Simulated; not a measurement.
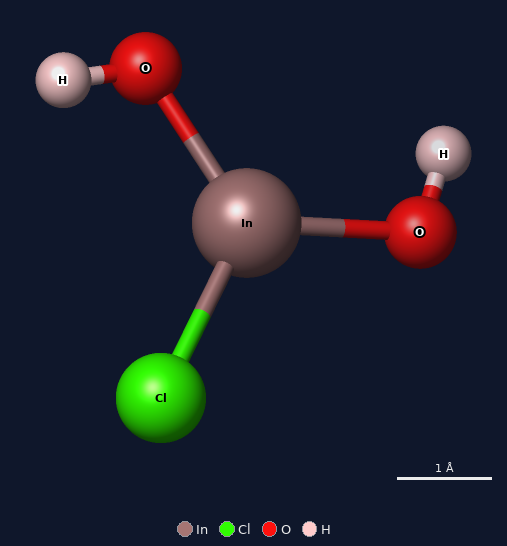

The structure as given in the input (ball-and-stick view, seen at a tilt). Sticks mark near contacts.

## Molecular dynamics of InH$_{2}$ClO$_{2}$ (part 1 of 2)

- system: InH$_{2}$ClO$_{2}$
- method: RKS r2SCAN/def2-SVP

It belongs to a series of runs on one base structure; here: dynamics from the start.

## Input file
```yaml
crystal:
  periodic: [false, false, false]
  atoms:
    - { symbol: In, position_ang: [0.069541, -0.24075, 0.079498] }
    - { symbol: Cl, position_ang: [-0.216434, 0.137475, 2.369623] }
    - { symbol: O, position_ang: [1.915183, -0.321219, -0.651337] }
    - { symbol: H, position_ang: [1.882667, -0.480092, -1.607003] }
    - { symbol: O, position_ang: [-1.522384, -0.480206, -1.097715] }
    - { symbol: H, position_ang: [-2.338373, -0.413808, -0.579466] }
basis:
  gaussian: { orbitals: def2-SVP }
hamiltonian:
  xc: r2scan
md:
  timestep: 0.5
  n_steps: 100
  ensemble: nvt_langevin
  temperature: 700.0
  initial_velocities: maxwell_boltzmann
  seed: 441124
  friction: 0.02
  temperature_schedule:
    - { n_steps: 25, end_temperature: 700.0 }
    - { n_steps: 75, end_temperature: 2100.0 }
```

Launch command:
```bash
dft run input.yaml --threads 1 --pin off --max-ram 2048MiB --backend cpu --events-out ev --progress --plain --runs-dir out
```

## The program's output
```
Engine: dft, x86_64-unknown-linux-gnu
Functional definition: r2SCAN
  parameter k0 = 0.174
  parameter k1 = 0.065
  parameter a1 = 4.9479
  exchange = r2scan_x(k0 = k0, k1 = k1, a1 = a1)
  correlation = r2scan_c
913 factors; their error is unknown
mean field evaluation 1: about -21804.9876 eV, gradient 7.9e1 eV
mean field evaluation 2: about -21720.7869 eV, gradient 1.9e2 eV
mean field evaluation 4: about -21816.2805 eV, gradient 1.5e1 eV
mean field evaluation 8: about -21816.9069 eV, gradient 5.7e-2 eV
mean field evaluation 16: about -21816.8851 eV, gradient 2.9e-5 eV
mean field -21816.88514134 eV, -801.7557409283 hartree, gradient 2.9e-5 eV, S^2 0.000000; 0 other end points of the search recorded, 0 dependent functions left out
the calculation of the forces begins
reference -21816.88515643 eV, -801.7557414830 hartree; 28, 28 occupied and 54, 54 virtual orbitals, 913 factors
md step     0: t =     0.00 fs  T =   583.3 K (target 700.0 K)  F+E_penalty+E_count = -21816.88514134 eV  E_kin = 0.452410 eV  (28 SCF iters)
these checks for a lower state are left out or cut short: starts, cluster_reference, orbital_swaps, neighbouring_geometries, increment
913 factors; their error is unknown
mean field -21816.86680792 eV, -801.7550671875 hartree, gradient 9.0e-6 eV, S^2 0.000000; 0 other end points of the search recorded, 0 dependent functions left out
the calculation of the forces begins
reference -21816.86682304 eV, -801.7550677432 hartree; 28, 28 occupied and 54, 54 virtual orbitals, 913 factors
md step     1: t =     0.50 fs  T =   568.8 K (target 700.0 K)  F+E_penalty+E_count = -21816.86680792 eV  E_kin = 0.441155 eV  (32 SCF iters)
[... from here on the SCF iterations and repeated set-up lines of each step are left out, up to the last step ...]
md step     2: t =     1.00 fs  T =   447.1 K (target 700.0 K)  F+E_penalty+E_count = -21816.82018168 eV  E_kin = 0.346744 eV  (32 SCF iters)
md step     3: t =     1.50 fs  T =   345.7 K (target 700.0 K)  F+E_penalty+E_count = -21816.77128188 eV  E_kin = 0.268091 eV  (31 SCF iters)
md step     4: t =     2.00 fs  T =   365.8 K (target 700.0 K)  F+E_penalty+E_count = -21816.75316645 eV  E_kin = 0.283662 eV  (32 SCF iters)
md step     5: t =     2.50 fs  T =   343.2 K (target 700.0 K)  F+E_penalty+E_count = -21816.78232629 eV  E_kin = 0.266186 eV  (30 SCF iters)
md step     6: t =     3.00 fs  T =   451.1 K (target 700.0 K)  F+E_penalty+E_count = -21816.83511464 eV  E_kin = 0.349830 eV  (30 SCF iters)
md step     7: t =     3.50 fs  T =   582.5 K (target 700.0 K)  F+E_penalty+E_count = -21816.86605639 eV  E_kin = 0.451775 eV  (30 SCF iters)
md step     8: t =     4.00 fs  T =   621.9 K (target 700.0 K)  F+E_penalty+E_count = -21816.85035178 eV  E_kin = 0.482285 eV  (30 SCF iters)
md step     9: t =     4.50 fs  T =   607.1 K (target 700.0 K)  F+E_penalty+E_count = -21816.78716253 eV  E_kin = 0.470811 eV  (30 SCF iters)
md step    10: t =     5.00 fs  T =   483.1 K (target 700.0 K)  F+E_penalty+E_count = -21816.70190887 eV  E_kin = 0.374697 eV  (31 SCF iters)
md step    11: t =     5.50 fs  T =   365.8 K (target 700.0 K)  F+E_penalty+E_count = -21816.63022564 eV  E_kin = 0.283730 eV  (32 SCF iters)
md step    12: t =     6.00 fs  T =   272.6 K (target 700.0 K)  F+E_penalty+E_count = -21816.59131627 eV  E_kin = 0.211412 eV  (32 SCF iters)
md step    13: t =     6.50 fs  T =   234.4 K (target 700.0 K)  F+E_penalty+E_count = -21816.59157030 eV  E_kin = 0.181761 eV  (32 SCF iters)
md step    14: t =     7.00 fs  T =   237.5 K (target 700.0 K)  F+E_penalty+E_count = -21816.62094355 eV  E_kin = 0.184199 eV  (32 SCF iters)
md step    15: t =     7.50 fs  T =   299.9 K (target 700.0 K)  F+E_penalty+E_count = -21816.67025914 eV  E_kin = 0.232588 eV  (32 SCF iters)
md step    16: t =     8.00 fs  T =   383.4 K (target 700.0 K)  F+E_penalty+E_count = -21816.72549130 eV  E_kin = 0.297329 eV  (32 SCF iters)
md step    17: t =     8.50 fs  T =   423.9 K (target 700.0 K)  F+E_penalty+E_count = -21816.76875464 eV  E_kin = 0.328750 eV  (31 SCF iters)
md step    18: t =     9.00 fs  T =   407.4 K (target 700.0 K)  F+E_penalty+E_count = -21816.77931184 eV  E_kin = 0.316001 eV  (29 SCF iters)
md step    19: t =     9.50 fs  T =   349.6 K (target 700.0 K)  F+E_penalty+E_count = -21816.74808863 eV  E_kin = 0.271163 eV  (31 SCF iters)
md step    20: t =    10.00 fs  T =   299.2 K (target 700.0 K)  F+E_penalty+E_count = -21816.68485405 eV  E_kin = 0.232034 eV  (32 SCF iters)
md step    21: t =    10.50 fs  T =   265.5 K (target 700.0 K)  F+E_penalty+E_count = -21816.61716433 eV  E_kin = 0.205942 eV  (32 SCF iters)
md step    22: t =    11.00 fs  T =   209.6 K (target 700.0 K)  F+E_penalty+E_count = -21816.59321585 eV  E_kin = 0.162578 eV  (31 SCF iters)
md step    23: t =    11.50 fs  T =   242.0 K (target 700.0 K)  F+E_penalty+E_count = -21816.62790503 eV  E_kin = 0.187696 eV  (30 SCF iters)
md step    24: t =    12.00 fs  T =   351.2 K (target 700.0 K)  F+E_penalty+E_count = -21816.69463663 eV  E_kin = 0.272380 eV  (31 SCF iters)
md step    25: t =    12.50 fs  T =   396.3 K (target 700.0 K)  F+E_penalty+E_count = -21816.74477868 eV  E_kin = 0.307337 eV  (31 SCF iters)
md step    26: t =    13.00 fs  T =   349.4 K (target 709.3 K)  F+E_penalty+E_count = -21816.74926843 eV  E_kin = 0.270980 eV  (32 SCF iters)
md step    27: t =    13.50 fs  T =   290.3 K (target 728.0 K)  F+E_penalty+E_count = -21816.72082653 eV  E_kin = 0.225169 eV  (32 SCF iters)
md step    28: t =    14.00 fs  T =   238.5 K (target 746.7 K)  F+E_penalty+E_count = -21816.68449218 eV  E_kin = 0.184941 eV  (31 SCF iters)
md step    29: t =    14.50 fs  T =   218.6 K (target 765.3 K)  F+E_penalty+E_count = -21816.66170121 eV  E_kin = 0.169559 eV  (31 SCF iters)
md step    30: t =    15.00 fs  T =   238.9 K (target 784.0 K)  F+E_penalty+E_count = -21816.66179062 eV  E_kin = 0.185279 eV  (31 SCF iters)
md step    31: t =    15.50 fs  T =   302.8 K (target 802.7 K)  F+E_penalty+E_count = -21816.68116830 eV  E_kin = 0.234875 eV  (30 SCF iters)
md step    32: t =    16.00 fs  T =   344.3 K (target 821.3 K)  F+E_penalty+E_count = -21816.71380460 eV  E_kin = 0.267042 eV  (31 SCF iters)
md step    33: t =    16.50 fs  T =   420.6 K (target 840.0 K)  F+E_penalty+E_count = -21816.75079764 eV  E_kin = 0.326175 eV  (32 SCF iters)
md step    34: t =    17.00 fs  T =   504.7 K (target 858.7 K)  F+E_penalty+E_count = -21816.77023886 eV  E_kin = 0.391390 eV  (31 SCF iters)
md step    35: t =    17.50 fs  T =   450.7 K (target 877.3 K)  F+E_penalty+E_count = -21816.75410574 eV  E_kin = 0.349542 eV  (31 SCF iters)
md step    36: t =    18.00 fs  T =   354.9 K (target 896.0 K)  F+E_penalty+E_count = -21816.70834285 eV  E_kin = 0.275220 eV  (32 SCF iters)
md step    37: t =    18.50 fs  T =   333.3 K (target 914.7 K)  F+E_penalty+E_count = -21816.66148753 eV  E_kin = 0.258456 eV  (28 SCF iters)
md step    38: t =    19.00 fs  T =   360.5 K (target 933.3 K)  F+E_penalty+E_count = -21816.64656096 eV  E_kin = 0.279551 eV  (31 SCF iters)
md step    39: t =    19.50 fs  T =   374.6 K (target 952.0 K)  F+E_penalty+E_count = -21816.67365608 eV  E_kin = 0.290490 eV  (32 SCF iters)
md step    40: t =    20.00 fs  T =   395.4 K (target 970.7 K)  F+E_penalty+E_count = -21816.72157398 eV  E_kin = 0.306658 eV  (31 SCF iters)
md step    41: t =    20.50 fs  T =   546.0 K (target 989.3 K)  F+E_penalty+E_count = -21816.76076415 eV  E_kin = 0.423449 eV  (31 SCF iters)
md step    42: t =    21.00 fs  T =   586.8 K (target 1008.0 K)  F+E_penalty+E_count = -21816.77070574 eV  E_kin = 0.455133 eV  (31 SCF iters)
md step    43: t =    21.50 fs  T =   569.8 K (target 1026.7 K)  F+E_penalty+E_count = -21816.74814160 eV  E_kin = 0.441950 eV  (31 SCF iters)
md step    44: t =    22.00 fs  T =   523.2 K (target 1045.3 K)  F+E_penalty+E_count = -21816.70296092 eV  E_kin = 0.405781 eV  (32 SCF iters)
md step    45: t =    22.50 fs  T =   528.9 K (target 1064.0 K)  F+E_penalty+E_count = -21816.64168742 eV  E_kin = 0.410161 eV  (31 SCF iters)
md step    46: t =    23.00 fs  T =   444.9 K (target 1082.7 K)  F+E_penalty+E_count = -21816.58973035 eV  E_kin = 0.345049 eV  (31 SCF iters)
md step    47: t =    23.50 fs  T =   355.4 K (target 1101.3 K)  F+E_penalty+E_count = -21816.57009841 eV  E_kin = 0.275649 eV  (32 SCF iters)
md step    48: t =    24.00 fs  T =   466.2 K (target 1120.0 K)  F+E_penalty+E_count = -21816.58785121 eV  E_kin = 0.361582 eV  (32 SCF iters)
md step    49: t =    24.50 fs  T =   613.6 K (target 1138.7 K)  F+E_penalty+E_count = -21816.64143027 eV  E_kin = 0.475849 eV  (31 SCF iters)
md step    50: t =    25.00 fs  T =   720.2 K (target 1157.3 K)  F+E_penalty+E_count = -21816.71193936 eV  E_kin = 0.558533 eV  (31 SCF iters)
md step    51: t =    25.50 fs  T =   823.5 K (target 1176.0 K)  F+E_penalty+E_count = -21816.77134136 eV  E_kin = 0.638685 eV  (30 SCF iters)
md step    52: t =    26.00 fs  T =   778.8 K (target 1194.7 K)  F+E_penalty+E_count = -21816.78611636 eV  E_kin = 0.603992 eV  (30 SCF iters)
md step    53: t =    26.50 fs  T =   525.5 K (target 1213.3 K)  F+E_penalty+E_count = -21816.75166383 eV  E_kin = 0.407561 eV  (31 SCF iters)
md step    54: t =    27.00 fs  T =   444.1 K (target 1232.0 K)  F+E_penalty+E_count = -21816.70180086 eV  E_kin = 0.344450 eV  (30 SCF iters)
md step    55: t =    27.50 fs  T =   346.7 K (target 1250.7 K)  F+E_penalty+E_count = -21816.66399292 eV  E_kin = 0.268850 eV  (30 SCF iters)
md step    56: t =    28.00 fs  T =   412.1 K (target 1269.3 K)  F+E_penalty+E_count = -21816.65965042 eV  E_kin = 0.319600 eV  (29 SCF iters)
md step    57: t =    28.50 fs  T =   563.9 K (target 1288.0 K)  F+E_penalty+E_count = -21816.69484954 eV  E_kin = 0.437340 eV  (32 SCF iters)
md step    58: t =    29.00 fs  T =   570.5 K (target 1306.7 K)  F+E_penalty+E_count = -21816.73986761 eV  E_kin = 0.442469 eV  (31 SCF iters)
md step    59: t =    29.50 fs  T =   623.5 K (target 1325.3 K)  F+E_penalty+E_count = -21816.76817202 eV  E_kin = 0.483576 eV  (32 SCF iters)
md step    60: t =    30.00 fs  T =   565.6 K (target 1344.0 K)  F+E_penalty+E_count = -21816.77583776 eV  E_kin = 0.438659 eV  (32 SCF iters)
md step    61: t =    30.50 fs  T =   502.7 K (target 1362.7 K)  F+E_penalty+E_count = -21816.76769138 eV  E_kin = 0.389865 eV  (31 SCF iters)
md step    62: t =    31.00 fs  T =   553.2 K (target 1381.3 K)  F+E_penalty+E_count = -21816.74936229 eV  E_kin = 0.429012 eV  (31 SCF iters)
md step    63: t =    31.50 fs  T =   555.7 K (target 1400.0 K)  F+E_penalty+E_count = -21816.72704487 eV  E_kin = 0.430993 eV  (32 SCF iters)
md step    64: t =    32.00 fs  T =   418.3 K (target 1418.7 K)  F+E_penalty+E_count = -21816.70824050 eV  E_kin = 0.324445 eV  (31 SCF iters)
md step    65: t =    32.50 fs  T =   353.5 K (target 1437.3 K)  F+E_penalty+E_count = -21816.70228561 eV  E_kin = 0.274185 eV  (32 SCF iters)
md step    66: t =    33.00 fs  T =   407.1 K (target 1456.0 K)  F+E_penalty+E_count = -21816.71402918 eV  E_kin = 0.315734 eV  (31 SCF iters)
md step    67: t =    33.50 fs  T =   406.0 K (target 1474.7 K)  F+E_penalty+E_count = -21816.73479670 eV  E_kin = 0.314869 eV  (31 SCF iters)
md step    68: t =    34.00 fs  T =   369.7 K (target 1493.3 K)  F+E_penalty+E_count = -21816.74860956 eV  E_kin = 0.286712 eV  (32 SCF iters)
md step    69: t =    34.50 fs  T =   405.0 K (target 1512.0 K)  F+E_penalty+E_count = -21816.74424961 eV  E_kin = 0.314121 eV  (32 SCF iters)
md step    70: t =    35.00 fs  T =   346.1 K (target 1530.7 K)  F+E_penalty+E_count = -21816.72115364 eV  E_kin = 0.268387 eV  (31 SCF iters)
md step    71: t =    35.50 fs  T =   367.6 K (target 1549.3 K)  F+E_penalty+E_count = -21816.68884850 eV  E_kin = 0.285110 eV  (31 SCF iters)
md step    72: t =    36.00 fs  T =   377.3 K (target 1568.0 K)  F+E_penalty+E_count = -21816.67088537 eV  E_kin = 0.292624 eV  (31 SCF iters)
md step    73: t =    36.50 fs  T =   331.7 K (target 1586.7 K)  F+E_penalty+E_count = -21816.67573706 eV  E_kin = 0.257288 eV  (32 SCF iters)
md step    74: t =    37.00 fs  T =   343.0 K (target 1605.3 K)  F+E_penalty+E_count = -21816.68959158 eV  E_kin = 0.266018 eV  (32 SCF iters)
md step    75: t =    37.50 fs  T =   468.1 K (target 1624.0 K)  F+E_penalty+E_count = -21816.70141180 eV  E_kin = 0.363030 eV  (28 SCF iters)
md step    76: t =    38.00 fs  T =   590.4 K (target 1642.7 K)  F+E_penalty+E_count = -21816.70843923 eV  E_kin = 0.457923 eV  (31 SCF iters)
md step    77: t =    38.50 fs  T =   617.5 K (target 1661.3 K)  F+E_penalty+E_count = -21816.70362748 eV  E_kin = 0.478925 eV  (32 SCF iters)
md step    78: t =    39.00 fs  T =   565.7 K (target 1680.0 K)  F+E_penalty+E_count = -21816.68810347 eV  E_kin = 0.438738 eV  (30 SCF iters)
md step    79: t =    39.50 fs  T =   566.5 K (target 1698.7 K)  F+E_penalty+E_count = -21816.66749998 eV  E_kin = 0.439365 eV  (32 SCF iters)
md step    80: t =    40.00 fs  T =   505.3 K (target 1717.3 K)  F+E_penalty+E_count = -21816.63678726 eV  E_kin = 0.391917 eV  (32 SCF iters)
md step    81: t =    40.50 fs  T =   552.9 K (target 1736.0 K)  F+E_penalty+E_count = -21816.60258379 eV  E_kin = 0.428808 eV  (32 SCF iters)
md step    82: t =    41.00 fs  T =   598.4 K (target 1754.7 K)  F+E_penalty+E_count = -21816.57682804 eV  E_kin = 0.464092 eV  (32 SCF iters)
md step    83: t =    41.50 fs  T =   611.0 K (target 1773.3 K)  F+E_penalty+E_count = -21816.57044871 eV  E_kin = 0.473871 eV  (32 SCF iters)
md step    84: t =    42.00 fs  T =   701.1 K (target 1792.0 K)  F+E_penalty+E_count = -21816.57949844 eV  E_kin = 0.543750 eV  (31 SCF iters)
md step    85: t =    42.50 fs  T =   778.5 K (target 1810.7 K)  F+E_penalty+E_count = -21816.58341117 eV  E_kin = 0.603743 eV  (32 SCF iters)
md step    86: t =    43.00 fs  T =   789.9 K (target 1829.3 K)  F+E_penalty+E_count = -21816.57623745 eV  E_kin = 0.612622 eV  (32 SCF iters)
md step    87: t =    43.50 fs  T =   791.9 K (target 1848.0 K)  F+E_penalty+E_count = -21816.57684232 eV  E_kin = 0.614139 eV  (32 SCF iters)
md step    88: t =    44.00 fs  T =   867.1 K (target 1866.7 K)  F+E_penalty+E_count = -21816.59460165 eV  E_kin = 0.672504 eV  (32 SCF iters)
md step    89: t =    44.50 fs  T =   932.6 K (target 1885.3 K)  F+E_penalty+E_count = -21816.62491884 eV  E_kin = 0.723288 eV  (32 SCF iters)
md step    90: t =    45.00 fs  T =   869.2 K (target 1904.0 K)  F+E_penalty+E_count = -21816.64837272 eV  E_kin = 0.674091 eV  (32 SCF iters)
md step    91: t =    45.50 fs  T =   930.2 K (target 1922.7 K)  F+E_penalty+E_count = -21816.63924395 eV  E_kin = 0.721457 eV  (32 SCF iters)
md step    92: t =    46.00 fs  T =   983.1 K (target 1941.3 K)  F+E_penalty+E_count = -21816.59782268 eV  E_kin = 0.762466 eV  (32 SCF iters)
```

Time and hardware: the r2SCAN/def2-SVP dynamics run behind this (6 atoms in its input) took 4.2 min of wall time on one thread of Intel Xeon 6975P-C (Granite Rapids), with a peak memory of 0.15 GiB. The host was shared with other jobs. The program was a development build.
